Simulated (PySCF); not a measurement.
# C4H7FO3: runs on many settings

Which settings matter for C4H7FO3 (`CO[C@@](C)(F)OC=O`)?

Programs: PySCF 2.14.0, with density-fitted response routines of our own. Each step states its level of theory. These are calculated values for one molecule, in the gas phase or a continuum, unless marked as measured. Atoms are numbered from 0 throughout.

## Step 1: The molecule as given

15 atoms, charge 0, multiplicity 1; geometry from: GFN2-xTB.

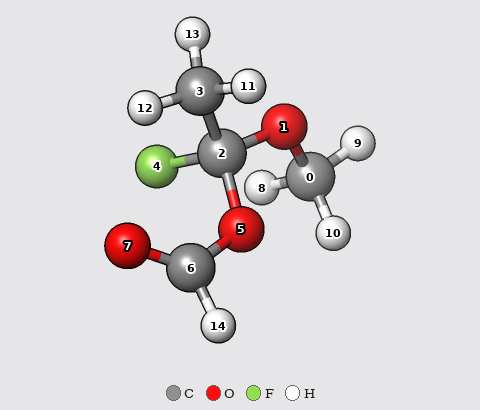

The starting geometry (carbon grey, oxygen red, fluorine green, hydrogen white), atoms numbered; sticks join atoms by distance.

## Step 2: Excited states and response: WP04/6-31G

The job: settings as JSON, then the geometry in Å.

```
{"job": {"kind": "uv", "xc": "WP04", "basis": "6-31G", "nstates": 6, "ntriplets": 0, "tda": true}, "charge": 0, "multiplicity": 1}
C      2.070983    -0.060988    -0.888367
O      1.309391    -0.331940     0.288380
C      0.047264     0.154124     0.320185
C     -0.581980    -0.172277     1.663116
F      0.069235     1.529685     0.149286
O     -0.675873    -0.353576    -0.798521
C     -1.963025    -0.059328    -0.978554
O     -2.675187     0.583184    -0.276620
H      2.146901     1.015307    -1.055858
H      3.054661    -0.478967    -0.691699
H      1.623564    -0.542572    -1.759296
H     -0.713263    -1.247135     1.739691
H     -1.537641     0.335241     1.751731
H      0.094895     0.168720     2.440644
H     -2.274339    -0.531490    -1.926030
```

With the program's defaults for keys left out, this is: TDA WP04/6-31G, vertical, gas phase, core orbitals frozen in the response.

Launch:

```console
OMP_NUM_THREADS=1 python probes_run.py task.json out
```

One launch serves the whole session: the jobs run in the order shown.

Output:

```text
coarse grid: 13032 points
cycle   1  E = -491.4820452849  dE =  1.504e+00  |g| = 1.546e+00  |ddm| = 3.821e+00
cycle   2  E = -490.1841783244  dE =  1.298e+00  |g| = 2.951e+00  |ddm| = 3.847e+00
cycle   3  E = -491.8502377807  dE = -1.666e+00  |g| = 6.965e-01  |ddm| = 3.084e+00
cycle   4  E = -491.9456461606  dE = -9.541e-02  |g| = 1.679e-01  |ddm| = 6.638e-01
cycle   5  E = -491.9502339036  dE = -4.588e-03  |g| = 5.798e-02  |ddm| = 1.384e-01
cycle   6  E = -491.9509497770  dE = -7.159e-04  |g| = 1.566e-02  |ddm| = 4.872e-02
cycle   7  E = -491.9509944012  dE = -4.462e-05  |g| = 5.329e-03  |ddm| = 1.601e-02
cycle   8  E = -491.9510001224  dE = -5.721e-06  |g| = 1.087e-03  |ddm| = 4.979e-03
final grid: 127664 points
cycle   9  E = -491.8764251301  dE = -2.424e-05  |g| = 1.165e-02  |ddm| = 2.890e-02
cycle  10  E = -491.8763812019  dE =  4.393e-05  |g| = 1.902e-02  |ddm| = 2.351e-02
cycle  11  E = -491.8764515615  dE = -7.036e-05  |g| = 4.137e-03  |ddm| = 1.578e-02
cycle  12  E = -491.8764549449  dE = -3.383e-06  |g| = 6.503e-04  |ddm| = 3.419e-03
cycle  13  E = -491.8764550282  dE = -8.326e-08  |g| = 8.869e-05  |ddm| = 5.618e-04
cycle  14  E = -491.8764550295  dE = -1.267e-09  |g| = 4.997e-05  |ddm| = 1.014e-04
cycle  15  E = -491.8764550299  dE = -4.810e-10  |g| = 1.119e-05  |ddm| = 4.241e-05
converged SCF energy = -491.8764550299

Static polarisability (au): isotropic 46.993, principal 36.594 47.035 57.348

Singlet excitations
state   eV       nm        f      main configurations
  1   5.7032    217.4   0.00185   H->L 0.93
  2   6.7235    184.4   0.00872   H-1->L 0.91
  3   7.5644    163.9   0.00239   H-3->L 0.54, H-2->L 0.38
  4   8.0740    153.6   0.00039   H-4->L 0.91
  5   8.4826    146.2   0.09349   H-2->L 0.38, H-5->L 0.26, H-3->L 0.21
  6   8.7219    142.2   0.03458   H-5->L 0.71, H-3->L 0.09
```

Wall time 7.5 s (1 thread of Intel Xeon 6975P-C, shared host); peak memory 0.54 GiB.

The orbitals next to the gap, with their largest atomic shares:

```csv
orbital,eV,atoms
HOMO−3,-11.00,"O1 35 %, O5 22 %, O7 12 %"
HOMO−2,-10.68,"O5 37 %, O7 25 %, O1 12 %"
HOMO−1,-9.96,"O1 54 %, O7 15 %, C0 6 %"
HOMO,-9.53,"O7 60 %, O1 16 %, H14 8 %"
LUMO,-2.73,"C6 57 %, O7 31 %, O5 9 %"
LUMO+1,0.87,"C2 22 %, C0 20 %, O1 13 %"
LUMO+2,0.96,"C2 23 %, C0 19 %, O5 14 %"
```

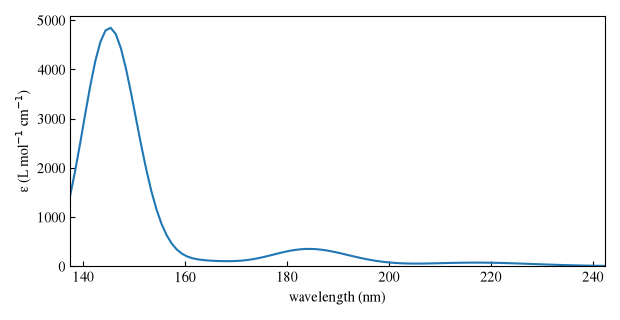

Absorption spectrum: each of the 6 states is a Gaussian band of 0.4 eV half-width at 1/e. Beyond the last state computed it falls off for lack of states.

Further results of this job:

```csv
property,computed
dipole moment (D),2.53
polarisability (Å³),6.96
HOMO–LUMO gap (eV),6.80
−ε(HOMO) (eV),9.53
```

## Step 3: Shielding tensors: LC-wPBE/IGLO-II

The job: settings as JSON, then the geometry in Å.

```
{"job": {"kind": "nmr", "xc": "LC-wPBE", "basis": "IGLO-II", "pop": true, "scf": {"max_cycle": 71}}, "charge": 0, "multiplicity": 1}
C      1.656786    -0.048790    -0.710694
O      1.047513    -0.265552     0.230704
C      0.037811     0.123299     0.256148
C     -0.465584    -0.137822     1.330493
F      0.055388     1.223748     0.119429
O     -0.540698    -0.282861    -0.638817
C     -1.570420    -0.047462    -0.782843
O     -2.140150     0.466547    -0.221296
H      1.717521     0.812246    -0.844686
H      2.443729    -0.383174    -0.553359
H      1.298851    -0.434058    -1.407437
H     -0.570610    -0.997708     1.391753
H     -1.230113     0.268193     1.401385
H      0.075916     0.134976     1.952515
H     -1.819471    -0.425192    -1.540824
```

With the program's defaults for keys left out, this is: GIAO LC-wPBE/IGLO-II NMR shielding, non-relativistic, gas phase.

Output:

```text
final grid: 127664 points
cycle   1  E = -480.5580040643  dE =  9.036e+00  |g| = 1.206e+00  |ddm| = 3.266e+00
cycle   2  E = -480.6490525229  dE = -9.105e-02  |g| = 9.571e-01  |ddm| = 1.525e+00
cycle   3  E = -480.7655803635  dE = -1.165e-01  |g| = 1.170e-01  |ddm| = 7.315e-01
cycle   4  E = -480.7673223147  dE = -1.742e-03  |g| = 4.622e-02  |ddm| = 8.642e-02
cycle   5  E = -480.7676222688  dE = -3.000e-04  |g| = 9.672e-03  |ddm| = 3.862e-02
cycle   6  E = -480.7676371671  dE = -1.490e-05  |g| = 2.011e-03  |ddm| = 8.800e-03
cycle   7  E = -480.7676380913  dE = -9.242e-07  |g| = 4.724e-04  |ddm| = 3.617e-03
cycle   8  E = -480.7676381628  dE = -7.153e-08  |g| = 2.008e-04  |ddm| = 1.221e-03
cycle   9  E = -480.7676381711  dE = -8.342e-09  |g| = 5.659e-05  |ddm| = 3.861e-04
cycle  10  E = -480.7676381727  dE = -1.620e-09  |g| = 1.526e-05  |ddm| = 1.462e-04
cycle  11  E = -480.7676381721  dE =  6.361e-10  |g| = 4.736e-06  |ddm| = 3.398e-05
converged SCF energy = -480.7676381721

GIAO shielding tensors (ppm)
atom      isotropic    diamagn.    paramagn.     s11        s22        s33       span
  0 C      197.563     242.636     -45.073    173.434    183.761    235.495     62.061
  1 O      343.386     390.428     -47.042    276.324    371.987    381.847    105.523
  2 C      138.917     221.781     -82.865    121.444    141.794    153.511     32.067
  3 C      201.768     249.759     -47.992    184.306    188.085    232.913     48.607
  4 F      366.882     475.849    -108.967    289.168    358.962    452.517    163.350
  5 O      188.560     403.098    -214.537     56.400    212.461    296.820    240.420
  6 C       77.220     238.146    -160.926      0.245    106.958    124.458    124.213
  7 O       60.251     411.424    -351.173   -186.559     19.793    347.519    534.078
  8 H       36.923      37.686      -0.763     29.794     35.183     45.792     15.998
  9 H       36.772      39.573      -2.801     29.260     35.382     45.675     16.415
 10 H       36.779      36.517       0.262     30.015     35.021     45.301     15.286
 11 H       40.293      39.266       1.028     35.864     37.018     47.998     12.134
 12 H       36.458      39.538      -3.080     27.907     38.422     43.046     15.140
 13 H       39.631      40.458      -0.827     34.538     38.279     46.075     11.537
 14 H       29.931      36.810      -6.879     21.140     30.463     38.189     17.049
```

Run time: 50 s. Hardware: 1 thread of Intel Xeon 6975P-C, shared host; peak memory 0.91 GiB.

It converged, yet the result is unsound: all coordinates were scaled by 0.8.

## Step 4: Indirect couplings: wB97X/aug-cc-pVDZ

The job: settings as JSON, then the geometry in Å.

```
{"job": {"kind": "j", "xc": "wB97X", "basis": "aug-cc-pVDZ", "grid": 3}, "charge": 0, "multiplicity": 1}
C      2.070983    -0.060988    -0.888367
O      1.309391    -0.331940     0.288380
C      0.047264     0.154124     0.320185
C     -0.581980    -0.172277     1.663116
F      0.069235     1.529685     0.149286
O     -0.675873    -0.353576    -0.798521
C     -1.963025    -0.059328    -0.978554
O     -2.675187     0.583184    -0.276620
H      2.146901     1.015307    -1.055858
H      3.054661    -0.478967    -0.691699
H      1.623564    -0.542572    -1.759296
H     -0.713263    -1.247135     1.739691
H     -1.537641     0.335241     1.751731
H      0.094895     0.168720     2.440644
H     -2.274339    -0.531490    -1.926030
```

Method: wB97X/aug-cc-pVDZ indirect spin-spin coupling, non-relativistic, gas phase.

Output:

```text
coarse grid: 13032 points
cycle   1  E = -481.8268878230  dE =  1.616e+00  |g| = 1.169e+00  |ddm| = 8.208e+00
cycle   2  E = -481.7611379370  dE =  6.575e-02  |g| = 1.401e+00  |ddm| = 3.319e+00
cycle   3  E = -482.0916341329  dE = -3.305e-01  |g| = 1.722e-01  |ddm| = 1.735e+00
cycle   4  E = -482.0963132703  dE = -4.679e-03  |g| = 6.709e-02  |ddm| = 2.688e-01
cycle   5  E = -482.0971562414  dE = -8.430e-04  |g| = 1.160e-02  |ddm| = 1.078e-01
cycle   6  E = -482.0971904066  dE = -3.417e-05  |g| = 3.820e-03  |ddm| = 2.929e-02
cycle   7  E = -482.0971949693  dE = -4.563e-06  |g| = 1.219e-03  |ddm| = 9.953e-03
final grid: 181640 points
cycle   8  E = -482.1071418418  dE = -9.460e-05  |g| = 7.565e-03  |ddm| = 2.327e-01
cycle   9  E = -482.1071424523  dE = -6.105e-07  |g| = 8.272e-03  |ddm| = 3.024e-02
cycle  10  E = -482.1071530782  dE = -1.063e-05  |g| = 5.881e-04  |ddm| = 9.516e-03
cycle  11  E = -482.1071531875  dE = -1.093e-07  |g| = 3.443e-04  |ddm| = 3.274e-03
cycle  12  E = -482.1071532193  dE = -3.172e-08  |g| = 1.169e-04  |ddm| = 8.425e-04
cycle  13  E = -482.1071532224  dE = -3.165e-09  |g| = 4.336e-05  |ddm| = 2.148e-04
cycle  14  E = -482.1071532233  dE = -8.937e-10  |g| = 1.555e-05  |ddm| = 1.459e-04
converged SCF energy = -482.1071532233

Indirect spin-spin couplings (Hz)
  i      j    bonds     total        FC       PSO       DSO        SD
  0 C    1 O    1      7.042     8.756    -1.571    -0.143         -
  0 C    2 C    2     -2.869    -2.780    -0.105     0.016         -
  0 C    3 C    3      3.087     3.129     0.057    -0.098         -
  0 C    4 F    3      5.954     6.546    -0.663     0.059     0.011
  0 C    5 O    3     -2.372    -2.392     0.050    -0.030         -
  0 C    8 H    1    146.952   146.111    -0.039     0.880         -
  0 C    9 H    1    145.437   144.617     0.025     0.794         -
  0 C   10 H    1    144.594   143.748    -0.029     0.876         -
  0 C   11 H    4     -0.262    -0.162     0.222    -0.322         -
  0 C   12 H    4      0.948     1.078     0.291    -0.420         -
  1 O    2 C    1      9.167     5.591     3.800    -0.225         -
  1 O    3 C    2     -9.544    -9.732     0.213    -0.025         -
  1 O    4 F    2    -11.098    -8.570     1.665    -0.022    -4.171
  1 O    6 C    3     -0.374    -0.301    -0.124     0.051         -
  1 O    8 H    2     -0.726    -0.271    -0.502     0.047         -
  1 O    9 H    2     -9.292    -8.575    -0.710    -0.008         -
  1 O   10 H    2     -0.853    -0.416    -0.485     0.049         -
  1 O   11 H    3     -0.617    -0.552    -0.002    -0.063         -
  1 O   12 H    3     -8.494    -8.657    -0.072     0.234         -
  1 O   13 H    3     -1.995    -1.911     0.036    -0.121         -
  1 O   14 H    4     -0.189    -0.235    -0.143     0.190         -
  2 C    3 C    1    119.892   120.713    -1.184     0.363         -
  2 C    4 F    1   -203.380  -205.943    -9.410     1.445    10.527
  2 C    5 O    1      8.676     7.289     1.626    -0.239         -
  2 C    6 C    2     -2.054    -1.953    -0.138     0.037         -
  2 C    7 O    3     -0.170    -0.303     0.154    -0.021         -
  2 C    8 H    3      1.265     1.329    -0.172     0.108         -
  2 C    9 H    3      5.279     5.407     0.347    -0.475         -
  2 C   10 H    3      0.802     0.887    -0.167     0.082         -
  2 C   11 H    2     -3.038    -3.085    -0.246     0.293         -
  2 C   12 H    2     -4.851    -4.842    -0.317     0.309         -
  2 C   13 H    2     -4.296    -4.295    -0.288     0.286         -
  2 C   14 H    3      5.120     5.268     0.292    -0.440         -
  3 C    4 F    2     23.778    26.228    -2.917     0.076     0.390
  3 C    5 O    2     -0.660    -0.901     0.260    -0.018         -
  3 C    6 C    3     -0.071    -0.027    -0.055     0.012         -
  3 C    7 O    4     -1.569    -1.629     0.082    -0.022         -
  3 C    8 H    4     -0.319    -0.218     0.231    -0.332         -
  3 C    9 H    4     -0.402    -0.319     0.244    -0.327         -
  3 C   10 H    4     -0.282    -0.182     0.235    -0.335         -
  3 C   11 H    1    136.399   134.786     0.713     0.900         -
  3 C   12 H    1    138.081   136.669     0.476     0.936         -
  3 C   13 H    1    134.523   132.970     0.665     0.888         -
  3 C   14 H    4      0.382     0.499     0.245    -0.362         -
  4 F    5 O    2    -12.819   -10.489     1.787    -0.092    -4.024
  4 F    6 C    3     -0.966    -0.770    -0.144     0.055    -0.107
  4 F    7 O    4      0.514    -1.440     1.701    -0.059     0.312
  4 F    8 H    4      0.188     0.400    -1.509     1.557    -0.259
  4 F    9 H    4     -0.325     0.651     0.554    -1.336    -0.195
  4 F   10 H    4      0.528     0.734     0.679    -0.523    -0.363
  4 F   11 H    3     25.901    27.669     0.220    -1.883    -0.105
  4 F   12 H    3      2.786     3.675    -0.843     0.519    -0.565
  4 F   13 H    3      0.525     0.821    -0.008     0.065    -0.353
  4 F   14 H    4      1.547     1.809     1.011    -1.362     0.088
  5 O    6 C    1     16.395    11.247     5.339    -0.191         -
  5 O    8 H    4     -0.163    -0.120    -0.035    -0.008         -
  5 O   10 H    4     -0.167    -0.032     0.164    -0.299         -
  5 O   11 H    3     -0.560    -0.505     0.032    -0.087         -
  5 O   12 H    3      0.528     0.407     0.132    -0.010         -
  5 O   13 H    3     -1.452    -1.614    -0.070     0.233         -
  5 O   14 H    2    -29.769   -30.349     0.571     0.008         -
  6 C    7 O    1      5.738    -6.126    11.970    -0.106         -
  6 C   12 H    4     -0.229    -0.037    -0.327     0.135         -
  6 C   14 H    1    207.471   206.884    -0.749     1.337         -
  7 O   11 H    5      0.197     0.176    -0.005     0.026         -
  7 O   13 H    5     -0.187    -0.263    -0.054     0.129         -
  7 O   14 H    2     -6.578    -8.283     1.320     0.385         -
  8 H    9 H    2    -10.059    -9.454     1.805    -2.410         -
  8 H   10 H    2     -8.446    -7.939     1.615    -2.122         -
  8 H   11 H    5     -0.242     0.147     1.137    -1.525         -
  8 H   12 H    5     -0.445    -0.109     0.980    -1.316         -
  8 H   13 H    5     -0.185     0.017     0.613    -0.815         -
  8 H   14 H    6     -0.163     0.022     0.548    -0.734         -
  9 H   10 H    2     -9.906    -9.294     1.827    -2.439         -
  9 H   11 H    5     -0.215     0.014     0.716    -0.945         -
  9 H   12 H    5     -0.348     0.048     1.127    -1.523         -
  9 H   13 H    5     -0.175     0.014     0.608    -0.797         -
  9 H   14 H    6     -0.269    -0.013     0.765    -1.021         -
 10 H   12 H    5     -0.501    -0.131     1.048    -1.418         -
 10 H   13 H    5     -0.264     0.111     1.123    -1.498         -
 11 H   12 H    2    -10.908   -10.476     1.660    -2.092         -
 11 H   13 H    2    -11.278   -10.851     1.767    -2.194         -
 11 H   14 H    5     -0.260     0.012     0.654    -0.926         -
 12 H   13 H    2    -11.056   -10.629     1.672    -2.099         -
 12 H   14 H    5     -0.436     0.023     0.975    -1.434         -
```

Wall time 88 s (1 thread of Intel Xeon 6975P-C, shared host); peak memory 1.2 GiB.

This basis has no tight s functions, so the Fermi-contact terms are rough.

Couplings of 1 Hz or more, nine at most for each number of bonds, with means over like pairs (isotopes 13C, 19F, 1H, 17O):

```csv
pair,bonds,J (Hz),Fermi contact (Hz),dihedral (°)
C6–H14,1,207.5,206.9,–
C2–F4,1,-203.4,-205.9,–
C0–H8,1,145.7,144.8,–
C3–H11,1,136.3,134.8,–
C2–C3,1,119.9,120.7,–
O5–C6,1,16.4,11.2,–
O1–C2,1,9.2,5.6,–
C2–O5,1,8.7,7.3,–
C0–O1,1,7.0,8.8,–
O5–H14,2,-29.8,-30.3,–
C3–F4,2,23.8,26.2,–
F4–O5,2,-12.8,-10.5,–
O1–F4,2,-11.1,-8.6,–
H11–H12,2,-11.1,-10.7,–
O1–C3,2,-9.5,-9.7,–
H8–H9,2,-9.5,-8.9,–
O7–H14,2,-6.6,-8.3,–
C2–H11,2,-4.1,-4.1,–
F4–H11,3,9.7,10.7,–
C0–F4,3,6.0,6.5,-58
C2–H14,3,5.1,5.3,178
O1–H11,3,-3.7,-3.7,–
C0–C3,3,3.1,3.1,-177
C2–H8,3,2.4,2.5,–
C0–O5,3,-2.4,-2.4,57
C3–O7,4,-1.6,-1.6,–
F4–H14,4,1.5,1.8,–
```

The spin-dipole term was solved for some atoms only; pairs without it lack that part.

The response was solved for the nuclei of C, F, H alone, so couplings that need other nuclei can be missing.

Quadrupole couplings from the field gradients of the same density:

```csv
atom,isotope,eQq/h (MHz),η
O1,17O,-10.7,0.88
O7,17O,9.410,0.20
O5,17O,-9.205,0.36
```

(Part 1 of 2 ends here.)
